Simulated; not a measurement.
# Lattice and modes of Ga(1−x)In(x)As (zinc blende start)

Aim: how do volume and zone-centre modes change with x in Ga(1−x)In(x)As (zinc blende start)?

Calculated with an electronic-structure code; DFT LDA, scalar-relativistic, plane waves, PAW; PAW set soft_1.

## 1. Set-up

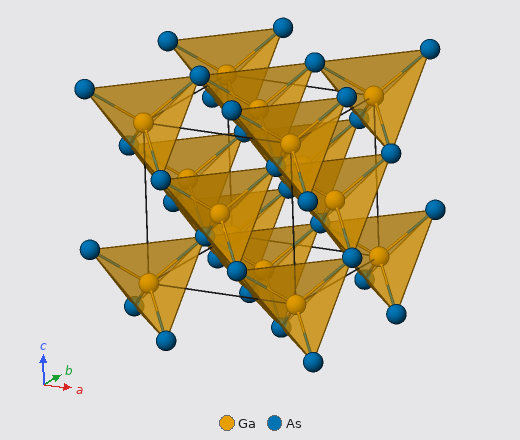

The cell as given, slightly off an axis (gallium orange, arsenic blue). Some periodic images of atoms are drawn too.

## 2. First relaxation: x = 0

The cell for x = 0 and its atoms are relaxed from a typed start.

Contents of input.yaml:

```yaml
crystal:
  lattice:
    - [5.65, 0.0, 0.0]
    - [0.0, 5.65, 0.0]
    - [0.0, 0.0, 5.65]
  atoms:
    - { symbol: Ga, position: [0.0, 0.0, 0.0] }
    - { symbol: Ga, position: [0.5, 0.5, 0.0] }
    - { symbol: Ga, position: [0.5, 0.0, 0.5] }
    - { symbol: Ga, position: [0.0, 0.5, 0.5] }
    - { symbol: As, position: [0.25, 0.25, 0.25] }
    - { symbol: As, position: [0.75, 0.75, 0.25] }
    - { symbol: As, position: [0.75, 0.25, 0.75] }
    - { symbol: As, position: [0.25, 0.75, 0.75] }
kpoints:
  mp_grid: { grid: [6, 6, 6], shift: [0.5, 0.5, 0.5] }
hamiltonian:
  xc: lda
  pseudopotentials: { kind: paw, paw: { folder: soft_1 }, xc_functional: pbe }
scf:
  occupations: { method: gaussian, width: 0.02 }
output:
  forces: true
  stress: true
  eigenvalues: true
relax:
  adjacent_minimum: "off"
  f_tol: 0.004
  max_steps: 80
  cell: { stress_tol: 0.04 }
```

Launch:

```
$ dft run input.yaml --threads 8 --pin off --max-ram 16384MiB --backend cpu --events-out ev --progress --plain --runs-dir out
```

Numbers of over 12 decimals in the logs are rounded to 6 here.

The log of the run:

```text
Engine: dft, aarch64-unknown-linux-gnu
Pseudopotentials: kind: paw
Pseudopotential: Ga, paw, valence charge 13, recommended cutoff 420 eV (normal), soft_1/Ga.paw
Pseudopotential: As, paw, valence charge 15, recommended cutoff 420 eV (normal), soft_1/As.paw
Functional definition: SPW92
  exchange = slater_x
  correlation = pw_c
Crystal: 8 atoms, lattice volume = 180.362 Å³
[...]
- [5.603125, 0, 0]
    - [0, 5.603125, 0]
    - [0, 0, 5.603125]
  atoms:
    - { symbol: Ga, position: [0, 0, 0] }
    - { symbol: Ga, position: [0.5, 0.5, 0] }
    - { symbol: Ga, position: [0.5, 0, 0.5] }
    - { symbol: Ga, position: [0, 0.5, 0.5] }
    - { symbol: As, position: [0.25, 0.25, 0.25] }
    - { symbol: As, position: [0.750000, 0.750000, 0.25] }
    - { symbol: As, position: [0.750000, 0.25, 0.750000] }
    - { symbol: As, position: [0.25, 0.750000, 0.750000] }
[key lines of the parts left out:]
SCF converged after 6 iterations
Free energy (F): -33925.229016 eV
Fermi energy:    8.405541 eV
P = ⅓ Tr σ = 0.0100 GPa (0.100 kbar)
```

Elapsed: 8.2 s, on 8 threads of Arm Neoverse V2, shared host; peak memory 0.72 GiB.

Relaxation path:

| step | energy less that of the first step (eV) | largest force component (eV/Å) | pressure (GPa) | volume (Å³) |
| --- | --- | --- | --- | --- |
| 1 | 0.0000 | 0.0000 | -1.74 | 180.36 |
| 2 | -0.0249 | 0.0000 | -0.23 | 176.48 |
| 3 | -0.0253 | 0.0000 | 0.01 | 175.91 |
| 4* | -0.0246 | 0.0000 | 0.01 | 175.91 |

Relaxation steps marked * repeat the geometry before them on a plane-wave basis chosen anew for their cell, so energy and pressure can jump there.

The run keeps the 96 symmetry operations that it works with, so distortions that break them were not tested.

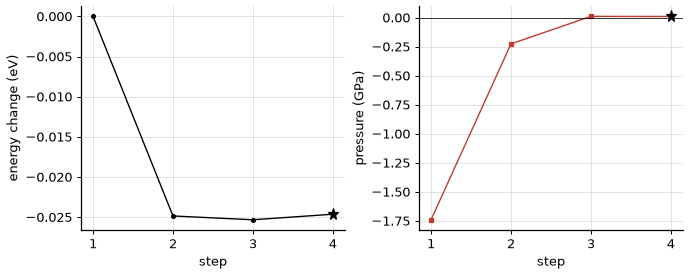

Energy and pressure along the relaxation. Stars mark steps on a basis chosen anew.

| conventional cell, symmetrised | before | after | change |
| --- | --- | --- | --- |
| a (Å) | 5.650 | 5.603 | -0.8 % |
| b (Å) | 5.650 | 5.603 | -0.8 % |
| c (Å) | 5.650 | 5.603 | -0.8 % |
| volume (Å³/atom) | 22.55 | 21.99 | -2.5 % |

Final coordinates:

```cif
data_structure
_symmetry_space_group_name_H-M 'P 1'
_symmetry_Int_Tables_number 1
_cell_length_a 5.6031
_cell_length_b 5.6031
_cell_length_c 5.6031
_cell_angle_alpha 90.000
_cell_angle_beta 90.000
_cell_angle_gamma 90.000
_cell_volume 175.91
loop_
_atom_site_label
_atom_site_type_symbol
_atom_site_fract_x
_atom_site_fract_y
_atom_site_fract_z
_atom_site_occupancy
Ga1 Ga 0.00000 0.00000 0.00000 1
Ga2 Ga 0.50000 0.50000 0.00000 1
Ga3 Ga 0.50000 0.00000 0.50000 1
Ga4 Ga 0.00000 0.50000 0.50000 1
As5 As 0.25000 0.25000 0.25000 1
As6 As 0.75000 0.75000 0.25000 1
As7 As 0.75000 0.25000 0.75000 1
As8 As 0.25000 0.75000 0.75000 1
```

This step gave:

* pressure: 0.009980 GPa
* gap on the k-mesh: 1.103 eV
* volume per atom: 21.99 Å³

The relaxation ends at 21.99 Å³/atom.

The cell shrank by 2.5 % in volume.

## 3. A member of the series: x = 0

The relaxation for x = 0 is finished with tight tolerances.

input.yaml, the sections that differ from step 2:

```yaml
crystal:
  lattice:
    - [5.6031253982, 0.0, 0.0]
    - [0.0, 5.6031253982, 0.0]
    - [0.0, 0.0, 5.6031253982]
  atoms:
    - { symbol: Ga, position: [0.0, 0.0, 0.0] }
    - { symbol: Ga, position: [0.5, 0.5, 0.0] }
    - { symbol: Ga, position: [0.5, 0.0, 0.5] }
    - { symbol: Ga, position: [0.0, 0.5, 0.5] }
    - { symbol: As, position: [0.25, 0.25, 0.25] }
    - { symbol: As, position: [0.75, 0.75, 0.25] }
    - { symbol: As, position: [0.75, 0.25, 0.75] }
    - { symbol: As, position: [0.25, 0.75, 0.75] }
scf:
  occupations: { method: fixed }
relax:
  adjacent_minimum: "off"
  f_tol: 0.001
  max_steps: 60
  cell: { stress_tol: 0.01 }
# kpoints, hamiltonian, output: as in step 2
```

The log of the run:

```text
[...]
Crystal: 8 atoms, lattice volume = 175.910 Å³
Basis set: ecut = 420 eV, 3407 PW (Γ)
Bands: 68, of which v1, the nominal top of the filled ones, is band 56 counted from 1 (55 counted from 0)
Symmetry: 96 space group operations
[...]
k-points: 10 of 216 (time reversal used)
[...]
- [5.603341, 0, 0]
    - [0, 5.603341, 0]
    - [0, 0, 5.603341]
  atoms:
    - { symbol: Ga, position: [0, 0, 0] }
    - { symbol: Ga, position: [0.500000, 0.500000, 0] }
    - { symbol: Ga, position: [0.500000, 0, 0.500000] }
    - { symbol: Ga, position: [0, 0.500000, 0.500000] }
    - { symbol: As, position: [0.250000, 0.250000, 0.250000] }
    - { symbol: As, position: [0.75, 0.75, 0.250000] }
    - { symbol: As, position: [0.75, 0.250000, 0.75] }
    - { symbol: As, position: [0.250000, 0.75, 0.75] }
[key lines of the parts left out:]
SCF converged after 6 iterations
Free energy (F): -33925.229014 eV
Fermi energy:    7.852532 eV
P = ⅓ Tr σ = 0.0015 GPa (0.015 kbar)
```

Run time: 5.5 s. Hardware: 8 threads; peak memory 0.69 GiB; 39 s of CPU time.

Little changed from the start: no atom moved by 0.005 Å and no cell edge by 0.1 %.

The forces vanish by symmetry.

## 4. Modes of this member: x = 0

The zone-centre modes follow for x = 0. This cell is a multiple of the primitive cell of the parent lattice, whose zone-edge modes fold onto its centre.

input.yaml, the sections that differ from step 3:

```yaml
crystal:
  lattice:
    - [5.6033405077, 0.0, 0.0]
    - [0.0, 5.6033405077, 0.0]
    - [0.0, 0.0, 5.6033405077]
  atoms:
    - { symbol: Ga, position: [0.0, 0.0, 0.0] }
    - { symbol: Ga, position: [0.5, 0.5, 0.0] }
    - { symbol: Ga, position: [0.5, 0.0, 0.5] }
    - { symbol: Ga, position: [0.0, 0.5, 0.5] }
    - { symbol: As, position: [0.25, 0.25, 0.25] }
    - { symbol: As, position: [0.75, 0.75, 0.25] }
    - { symbol: As, position: [0.75, 0.25, 0.75] }
    - { symbol: As, position: [0.25, 0.75, 0.75] }
output:
  eigenvalues: true
phonons:
  method: dfpt
# kpoints, hamiltonian, scf: as in step 3
# relax: removed
```

The log of the run:

```text
[...]
Crystal: 8 atoms, lattice volume = 175.930 Å³
Basis set: ecut = 420 eV, 3407 PW (Γ), exchange–correlation on 80×80×80 points (8 copies of the dense FFT grid, shifted against one another)
Bands: 68, of which v1, the nominal top of the filled ones, is band 56 counted from 1 (55 counted from 0)
Symmetry: 96 space group operations
k-points: 63 of 216 (irreducible under 2 space group operations, time reversal used)
[...]
SCF iter   1: F=—  HF=-33925.845241 eV  |F-HF|=—  |Δ(HF+E_count)|=         —  Δρ=4.25e-2  dr2=2.01e0  ethr=3.10e-3  ⟨swp⟩=4.8  Hψ=13636  notcnv=0  defer=542
[...]
SCF iter  11: F=-33925.229016 eV  HF=-33925.229016 eV  |F-HF|=2.18e-11  |Δ(HF+E_count)|=  7.28e-11  Δρ=6.67e-8  dr2=5.63e-12  ethr=1.00e-12  ⟨swp⟩=12.0  Hψ=26329  notcnv=0
SCF 1 converged in 11 iterations: F = -33925.229016 eV  dr2 = 5.63e-12
[...]
DFPT response loops at Γ: preconditioner auto → Resta (q_TF=auto, 2.530 Å⁻¹)  ε∞=7.4 (no band partly filled); β = 1.00, the filter's whole step (`scf.mixing.beta` (0.50) is not read by the response loops at its default; to damp them type it under 1.00, their step now; it binds the ground state too); Broyden in place of MSR1
SCF converged after 11 iterations
Free energy (F): -33925.229016 eV
[...]
Internal energy: -33925.229016 eV  (E = F + TS)
E sigma→0 (E₀):  -33925.229016 eV
Fermi energy:    7.852532 eV
[...]
--- Band table (eV; the first three rows and the last of 63) ---
  k-point 0: bands = [... 52 lower, 5.2721, 6.7199, 7.8525, 7.8525, 9.3198, 9.4224, 9.4224, 9.4224, ... 8 higher]
  k-point 1: bands = [... 52 lower, 5.5036, 5.5199, 7.2864, 7.3730, 9.5448, 10.0981, 10.0981, 10.1827, ... 8 higher]
  k-point 2: bands = [... 52 lower, 5.7566, 5.9508, 6.5156, 6.5751, 9.8790, 10.3878, 11.0771, 11.2744, ... 8 higher]
  k-point 62: bands = [... 52 lower, 5.7566, 5.9508, 6.5156, 6.5751, 9.8790, 10.3878, 11.0771, 11.2744, ... 8 higher]
--- Phonons (Γ-DFPT): 2 representative perturbations + reference, on 63 of 216 k-points (Σ response iterations 8) ---
  k mesh reduced under 2 symmetry operations, with k and −k counted as one. Each operation leaves every solved perturbation unchanged. A smaller set is not used because it would not reduce the number of displacements times k-points to solve
  ASR residual: 6.686e-5 → 0.000e0 eV/Å²; symmetrization residual: 8.211e-6 eV/Å²
  ASR residual per site (eV/Å²): 6.69e-5 6.69e-5 6.69e-5 6.69e-5 4.21e-5 4.21e-5 4.21e-5 4.21e-5
  Γ frequencies (cm⁻¹): 0.00 0.00 0.00 75.38 75.38 75.38 75.38 75.38 75.38 220.83 220.83 220.83 236.03 236.03 236.03 253.60 253.60 253.60 253.60 253.60 253.60 268.74 268.74 268.74
  non-analytic LO–TO correction: not included (Born effective charges unavailable; polar crystals: no LO–TO splitting at Γ)
```

Elapsed: 41 s, on 8 threads; peak memory 2.7 GiB; 5.2 min of CPU time.

Reading the cycles: dr2 is the Hartree energy of the density residual (eV), the measure of convergence; HF is the Harris–Foulkes estimate of the energy, which meets the free energy F at convergence.

This step gave:

```yaml
sum_rule_residual_before_enforcement: 6.69e-5 eV/Å²
highest_mode_at_the_zone_centre_of_this_cell_no_lo_to_term: 268.7 cm⁻¹
lowest_mode_at_the_zone_centre_of_this_cell_translations_apart: 75.38 cm⁻¹
```

Without the LO-TO term. Patterns of degenerate modes are one choice out of their space. The modes at Γ (shares of kinetic energy by element, %):

| mode | frequency (cm⁻¹) | Ga % | As % |
| --- | --- | --- | --- |
| 1 | 0.0 | 48 | 52 |
| 2 | 0.0 | 48 | 52 |
| 3 | 0.0 | 48 | 52 |
| 4 | 75.4 | 56 | 44 |
| 5 | 75.4 | 56 | 44 |
| 6 | 75.4 | 56 | 44 |
| 7 | 75.4 | 56 | 44 |
| 8 | 75.4 | 56 | 44 |
| 9 | 75.4 | 56 | 44 |
| 10 | 220.8 | 0 | 100 |
| 11 | 220.8 | 0 | 100 |
| 12 | 220.8 | 0 | 100 |
| 13 | 236.0 | 100 | 0 |
| 14 | 236.0 | 100 | 0 |
| 15 | 236.0 | 100 | 0 |
| 16 | 253.6 | 44 | 56 |
| 17 | 253.6 | 44 | 56 |
| 18 | 253.6 | 44 | 56 |
| 19 | 253.6 | 44 | 56 |
| 20 | 253.6 | 44 | 56 |
| 21 | 253.6 | 44 | 56 |
| 22 | 268.7 | 52 | 48 |
| 23 | 268.7 | 52 | 48 |
| 24 | 268.7 | 52 | 48 |

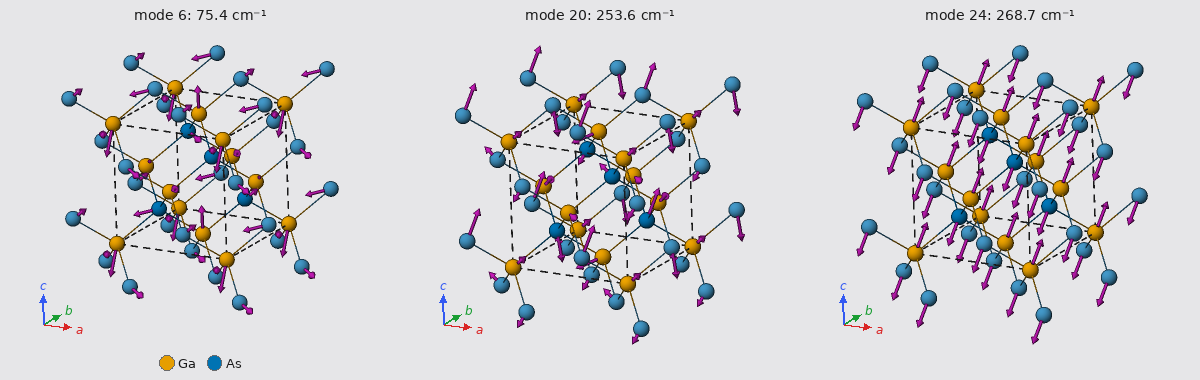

Displacement patterns of modes 6, 20 and 24 at Γ; arrows are exaggerated. Some periodic images of atoms are drawn too.

Without the field, and with the three translations set apart, the lowest mode of the cell is real, 75.4 cm⁻¹, and the highest lies at 268.7 cm⁻¹.

## 5. First relaxation: x = 1

The cell for x = 1 and its atoms are relaxed from a typed start.

System of this step: InAs. Symmetry: F-43m, No. 216, cubic system. Conventional cell: a = 6.060 Å, b = 6.060 Å, c = 6.060 Å, α = 90.00°, β = 90.00°, γ = 90.00°. Nearest to As lie 4 In at 2.62 Å. Nearest to In lie 4 As at 2.62 Å. Farther neighbours are not listed.

Contents of input.yaml:

```yaml
crystal:
  lattice:
    - [6.06, 0.0, 0.0]
    - [0.0, 6.06, 0.0]
    - [0.0, 0.0, 6.06]
  atoms:
    - { symbol: As, position: [0.25, 0.25, 0.25] }
    - { symbol: As, position: [0.75, 0.75, 0.25] }
    - { symbol: As, position: [0.75, 0.25, 0.75] }
    - { symbol: As, position: [0.25, 0.75, 0.75] }
    - { symbol: In, position: [0.0, 0.0, 0.0] }
    - { symbol: In, position: [0.5, 0.5, 0.0] }
    - { symbol: In, position: [0.5, 0.0, 0.5] }
    - { symbol: In, position: [0.0, 0.5, 0.5] }
kpoints:
  mp_grid: { grid: [6, 6, 6], shift: [0.5, 0.5, 0.5] }
hamiltonian:
  xc: lda
  pseudopotentials: { kind: paw, paw: { folder: soft_1 }, xc_functional: pbe }
scf:
  occupations: { method: gaussian, width: 0.02 }
output:
  forces: true
  stress: true
  eigenvalues: true
relax:
  adjacent_minimum: "off"
  f_tol: 0.004
  max_steps: 80
  cell: { stress_tol: 0.04 }
```

The log of the run:

```text
[...]
Crystal: 8 atoms, lattice volume = 222.545 Å³
Basis set: ecut = 420 eV, 4385 PW (Γ)
Bands: 68, of which v1, the nominal top of the filled ones, is band 56 counted from 1 (55 counted from 0)
Symmetry: 96 space group operations
[...]
k-points: 10 of 216 (time reversal used)
[...]
- [6.026174, 0, 0]
    - [0, 6.026174, 0]
    - [0, 0, 6.026174]
  atoms:
    - { symbol: As, position: [0.25, 0.25, 0.25] }
    - { symbol: As, position: [0.750000, 0.750000, 0.25] }
    - { symbol: As, position: [0.750000, 0.25, 0.750000] }
    - { symbol: As, position: [0.25, 0.750000, 0.750000] }
    - { symbol: In, position: [0, 0, 0] }
    - { symbol: In, position: [0.5, 0.5, 0] }
    - { symbol: In, position: [0.5, 0, 0.5] }
    - { symbol: In, position: [0, 0.5, 0.5] }
[key lines of the parts left out:]
SCF converged after 6 iterations
Free energy (F): -40925.209597 eV
Fermi energy:    7.810759 eV
P = ⅓ Tr σ = -0.0197 GPa (-0.197 kbar)
```

Elapsed: 8.5 s, on 8 threads; peak memory 0.83 GiB; 61 s of CPU time.

Relaxation path:

| step | energy less that of the first step (eV) | largest force component (eV/Å) | pressure (GPa) | volume (Å³) |
| --- | --- | --- | --- | --- |
| 1 | 0.0000 | 0.0000 | -0.99 | 222.55 |
| 2 | -0.0090 | 0.0000 | 0.58 | 216.72 |
| 3 | -0.0123 | 0.0000 | -0.02 | 218.84 |
| 4* | -0.0118 | 0.0000 | -0.02 | 218.84 |

Relaxation steps marked * repeat the geometry before them on a plane-wave basis chosen anew for their cell, so energy and pressure can jump there.

The run keeps the 96 symmetry operations that it works with, so distortions that break them were not tested.

| conventional cell, symmetrised | before | after | change |
| --- | --- | --- | --- |
| a (Å) | 6.060 | 6.026 | -0.6 % |
| b (Å) | 6.060 | 6.026 | -0.6 % |
| c (Å) | 6.060 | 6.026 | -0.6 % |
| volume (Å³/atom) | 27.82 | 27.35 | -1.7 % |

The relaxation ends at 27.35 Å³/atom.

The cell shrank by 1.7 % in volume.

## 6. A member of the series: x = 1

The relaxation for x = 1 is finished with tight tolerances.

input.yaml, the sections that differ from step 5:

```yaml
crystal:
  lattice:
    - [6.0261737359, 0.0, 0.0]
    - [0.0, 6.0261737359, 0.0]
    - [0.0, 0.0, 6.0261737359]
  atoms:
    - { symbol: As, position: [0.25, 0.25, 0.25] }
    - { symbol: As, position: [0.75, 0.75, 0.25] }
    - { symbol: As, position: [0.75, 0.25, 0.75] }
    - { symbol: As, position: [0.25, 0.75, 0.75] }
    - { symbol: In, position: [0.0, 0.0, 0.0] }
    - { symbol: In, position: [0.5, 0.5, 0.0] }
    - { symbol: In, position: [0.5, 0.0, 0.5] }
    - { symbol: In, position: [0.0, 0.5, 0.5] }
scf:
  occupations: { method: fixed }
relax:
  adjacent_minimum: "off"
  f_tol: 0.001
  max_steps: 60
  cell: { stress_tol: 0.01 }
# kpoints, hamiltonian, output: as in step 5
```

The log of the run:

```text
[...]
Crystal: 8 atoms, lattice volume = 218.839 Å³
Basis set: ecut = 420 eV, 4337 PW (Γ)
Bands: 68, of which v1, the nominal top of the filled ones, is band 56 counted from 1 (55 counted from 0)
Symmetry: 96 space group operations
[...]
k-points: 10 of 216 (time reversal used)
[...]
- [6.025517, 0, 0]
    - [0, 6.025517, 0]
    - [0, 0, 6.025517]
  atoms:
    - { symbol: As, position: [0.25, 0.25, 0.25] }
    - { symbol: As, position: [0.750000, 0.750000, 0.25] }
    - { symbol: As, position: [0.750000, 0.25, 0.750000] }
    - { symbol: As, position: [0.25, 0.750000, 0.750000] }
    - { symbol: In, position: [0, 0, 0] }
    - { symbol: In, position: [0.5, 0.5, 0] }
    - { symbol: In, position: [0.5, 0, 0.5] }
    - { symbol: In, position: [0, 0.5, 0.5] }
[key lines of the parts left out:]
SCF converged after 4 iterations
Free energy (F): -40925.209612 eV
Fermi energy:    7.406951 eV
P = ⅓ Tr σ = -0.0001 GPa (-0.001 kbar)
```

It took 8.4 s on 8 threads; peak memory 0.81 GiB.

Little changed from the start: no atom moved by 0.005 Å and no cell edge by 0.1 %.

The forces vanish by symmetry.

## 7. Zone-centre modes of the member: x = 1

The zone-centre modes follow for x = 1. This cell is a multiple of the primitive cell of the parent lattice, whose zone-edge modes fold onto its centre.

input.yaml, the sections that differ from step 6:

```yaml
crystal:
  lattice:
    - [6.0255170865, 0.0, 0.0]
    - [0.0, 6.0255170865, 0.0]
    - [0.0, 0.0, 6.0255170865]
  atoms:
    - { symbol: As, position: [0.25, 0.25, 0.25] }
    - { symbol: As, position: [0.75, 0.75, 0.25] }
    - { symbol: As, position: [0.75, 0.25, 0.75] }
    - { symbol: As, position: [0.25, 0.75, 0.75] }
    - { symbol: In, position: [0.0, 0.0, 0.0] }
    - { symbol: In, position: [0.5, 0.5, 0.0] }
    - { symbol: In, position: [0.5, 0.0, 0.5] }
    - { symbol: In, position: [0.0, 0.5, 0.5] }
output:
  eigenvalues: true
phonons:
  method: dfpt
# kpoints, hamiltonian, scf: as in step 6
# relax: removed
```

The log of the run:

```text
[...]
Crystal: 8 atoms, lattice volume = 218.768 Å³
Basis set: ecut = 420 eV, 4337 PW (Γ), exchange–correlation on 96×96×96 points (8 copies of the dense FFT grid, shifted against one another)
Bands: 68, of which v1, the nominal top of the filled ones, is band 56 counted from 1 (55 counted from 0)
Symmetry: 96 space group operations
k-points: 63 of 216 (irreducible under 2 space group operations, time reversal used)
[...]
k-point 1: bands = [... 52 lower, 5.1848, 5.4052, 6.9550, 7.0115, 9.0636, 9.2711, 9.6969, 9.6969, ... 8 higher]
  k-point 2: bands = [... 52 lower, 5.6573, 5.8056, 6.3053, 6.3532, 9.6179, 9.8918, 10.2780, 10.2788, ... 8 higher]
  k-point 62: bands = [... 52 lower, 5.6573, 5.8056, 6.3053, 6.3532, 9.6179, 9.8918, 10.2780, 10.2788, ... 8 higher]
[...]
ASR residual: 8.240e-5 → 0.000e0 eV/Å²; symmetrization residual: 1.351e-5 eV/Å²
[...]
[key lines of the parts left out:]
SCF converged after 10 iterations
Free energy (F): -40925.209613 eV
Fermi energy:    7.406950 eV
```

Elapsed: 53 s, on 8 threads; peak memory 3.2 GiB; 6.8 min of CPU time.

Without the LO-TO term. Patterns of degenerate modes are one choice out of their space. The modes at Γ (shares of kinetic energy by element, %):

| mode | frequency (cm⁻¹) | As % | In % |
| --- | --- | --- | --- |
| 1 | 0.0 | 39 | 61 |
| 2 | 0.0 | 39 | 61 |
| 3 | 0.0 | 39 | 61 |
| 4 | 49.8 | 31 | 69 |
| 5 | 49.8 | 31 | 69 |
| 6 | 49.8 | 31 | 69 |
| 7 | 49.8 | 31 | 69 |
| 8 | 49.8 | 31 | 69 |
| 9 | 49.8 | 31 | 69 |
| 10 | 168.3 | 0 | 100 |
| 11 | 168.3 | 0 | 100 |
| 12 | 168.3 | 0 | 100 |
| 13 | 197.1 | 100 | 0 |
| 14 | 197.1 | 100 | 0 |
| 15 | 197.1 | 100 | 0 |
| 16 | 215.3 | 61 | 39 |
| 17 | 215.3 | 61 | 39 |
| 18 | 215.3 | 61 | 39 |
| 19 | 215.9 | 69 | 31 |
| 20 | 215.9 | 69 | 31 |
| 21 | 215.9 | 69 | 31 |
| 22 | 215.9 | 69 | 31 |
| 23 | 215.9 | 69 | 31 |
| 24 | 215.9 | 69 | 31 |

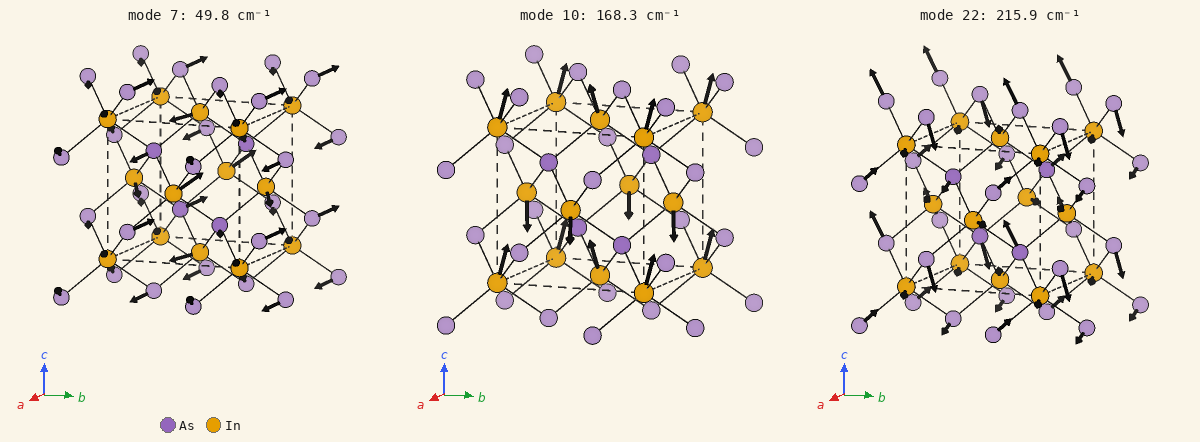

Displacement patterns of modes 7, 10 and 22 at Γ; arrows are exaggerated. Some periodic images of atoms are drawn too.

Without the field, and with the three translations set apart, the lowest mode of the cell is real, 49.8 cm⁻¹, and the highest lies at 215.9 cm⁻¹.

[end of part 1 of 2]

[Logs are printed without paths, hosts, clocks, repeated set-up lines and the standing remarks that a program may print on its own settings, such as how far it seeks lower states.]

[Hosts, paths, dates, database ids (printed as entryN), source tags and the programs' standing remarks are cut or masked in the printed files.]
